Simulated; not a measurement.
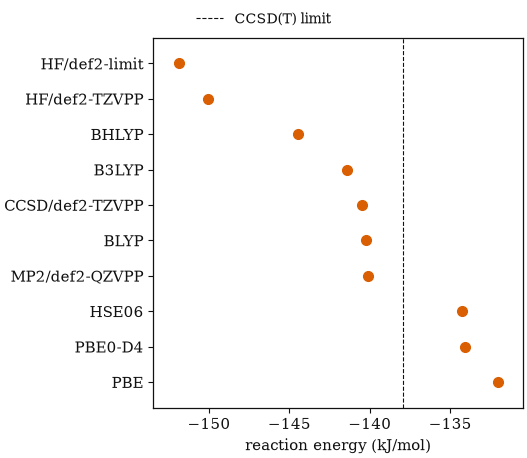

Electronic reaction energy of C₂H₆BF (BC(C)F) + SiH₃O₂F (O[SiH](O)F) → BSiH₄O₂F (BO[SiH](O)F) + C₂H₅F (CCF) (SMILES in brackets) at several levels (functionals in def2-TZVPP unless a basis is named), isolated molecules at PBE0-D4 triple-zeta geometries, minima by their frequencies, no zero-point or thermal terms. The line is frozen-core CCSD(T) at the basis limit (MP2 extrapolated from triple and quadruple zeta, plus CCSD(T) less MP2 in a smaller set). No dispersion term is added to BHLYP, B3LYP, BLYP, HSE06 and PBE. The distance of CCSD/def2-TZVPP and MP2/def2-QZVPP to the limit includes basis error.

**What range do the values span, the line included?**

From −151.9 kJ/mol (HF/def2-limit) to −132.1 kJ/mol (PBE).

**What do zero-point energy and temperature add?**

Zero-point change 5.9 kJ/mol; at 298.15 K and 1 bar the CCSD(T) limit plus thermal terms gives an enthalpy of reaction of −132.0 and a free energy of −134.0 kJ/mol (harmonic PBE0-D4 modes, ideal gas).

Caveats: one conformer of each flexible molecule.
